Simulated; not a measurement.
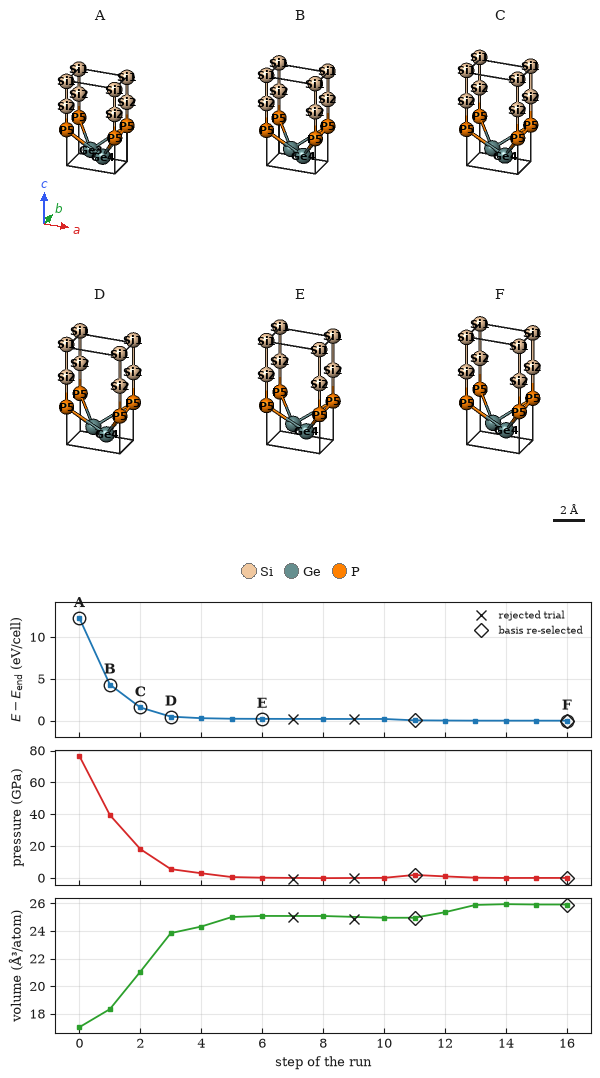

Frames of a relaxation of a crystal of Si₂Ge₂P (a generated structure, set up in P6mm) (coarse preliminary run), marked on the history of the run. Style: ball-and-stick. Shown: the cell of the calculation, slightly off an axis.

Computed with DFT PBE, scalar-relativistic, plane waves, PAW.

Input
```yaml
crystal:
  lattice:
    - [4.16902057, 0.0, 0.0]
    - [-2.08451029, 3.61047772, 0.0]
    - [0.0, 0.0, 5.65647968]
  atoms:
    - { symbol: Si, position: [0.0, 0.0, 0.99026256] }
    - { symbol: Si, position: [0.0, 0.0, 0.69769299] }
    - { symbol: Ge, position: [0.33333333, 0.66666667, 0.12068859] }
    - { symbol: Ge, position: [0.66666667, 0.33333333, 0.12068859] }
    - { symbol: P, position: [0.0, 0.0, 0.42125471] }
basis:
  ecutwfc: 420
kpoints:
  mp_grid: { grid: [6, 6, 4] }
hamiltonian:
  xc: pbe
scf:
  occupations: { method: gaussian, width: 0.1 }
  lower_state_search: "off"
output:
  forces: true
  stress: true
  eigenvalues: true
relax:
  adjacent_minimum: "off"
  f_tol: 0.04
  max_steps: 70
  cell: { stress_tol: 0.4 }
```

Run as
```bash
dft run input.yaml --threads 1 --pin off --max-ram 2560MiB --backend cpu --events-out ev --progress --plain --runs-dir out
```

Question: Describe the path.

Answer: The atom that moves furthest relative to the cell is P5 (0.24 Å along −c). By element the largest moves are P 0.24 Å, Ge 0.18 Å, Si 0.16 Å. The drawn cell changes as follows: a = b 4.169 → 4.567 Å (+9.6 %), c 5.656 → 7.173 Å (+26.8 %); the volume changes by +52.2 %. Some distances before and after: Si1–Si2 1.655 → 2.289 Å, Si2–P5 1.564 → 2.061 Å, Si1–P5 2.438 → 2.824 Å, Si1–Ge3 2.518 → 2.852 Å. Bond angles that change, for instance: Si1–Ge3–Si1 111.8° → 106.4°, Si1–Ge3–Ge4 163.0° → 157.6°. The space group stays P6mm (No. 183). The energy falls by 12.246 eV per cell of the calculation in 12 accepted moves (16 points after the start). Largest force component: 29 eV/Å at the start, 0.0099 eV/Å at the end. Pressure: 76.57 GPa at the start and −0.02 GPa at the end. The line search rejected the trial steps at points 7, 9 of the run. At 2 points the geometry stayed and the basis and grid were re-selected for the new cell (energy shift of 0.162 eV per cell of the calculation at most each time). The run took 65 s on 1 thread of Intel(R) Xeon(R) Platinum 8488C (Sapphire Rapids), with other jobs on the host, peak memory 0.42 GiB. From step 0 to 1: P5 moves most (0.16 Å), volume +7.7 %, energy −7.936 eV per cell of the calculation. From step 1 to 2: Si1 moves most (0.06 Å), volume +14.8 %, energy −2.731 eV per cell of the calculation. From step 2 to 3: Si1 moves most (0.05 Å), volume +13.3 %, energy −1.097 eV per cell of the calculation. From step 3 to 6: Ge atoms move most (0.15 Å), volume +5.2 %, energy −0.265 eV per cell of the calculation. From step 6 to 16: Si1 moves most (0.10 Å), volume +3.3 %, energy −0.217 eV per cell of the calculation.

```
step  E − E(0), meV/atom  largest force component, eV/Å  pressure, GPa  volume, Å³/atom                      note
   0                0.00                        29.1913          76.57           17.028                          
   1            -1587.20                         7.6182          39.49           18.336                          
   2            -2133.35                         2.9206          18.10           21.050                          
   3            -2352.72                         0.7262           5.52           23.844                          
   4            -2389.57                         0.1827           2.92           24.321                          
   5            -2403.00                         0.2020           0.53           25.009                          
   6            -2405.80                         0.1560           0.14           25.089                          
   7            -2398.22                         0.4600          -0.72           25.016                  rejected
   8            -2408.03                         0.0493          -0.15           25.085                          
   9            -2407.70                         0.1417           0.05           24.862                  rejected
  10            -2408.35                         0.0156           0.04           24.959                          
  11            -2440.76                         0.0218           1.86           24.959  same geometry, new basis
  12            -2445.57                         0.1701           0.95           25.360                          
  13            -2448.74                         0.0423           0.13           25.888                          
  14            -2448.97                         0.0469          -0.05           25.943                          
  15            -2449.00                         0.0102          -0.02           25.918                          
  16            -2449.16                         0.0099          -0.02           25.918  same geometry, new basis
```
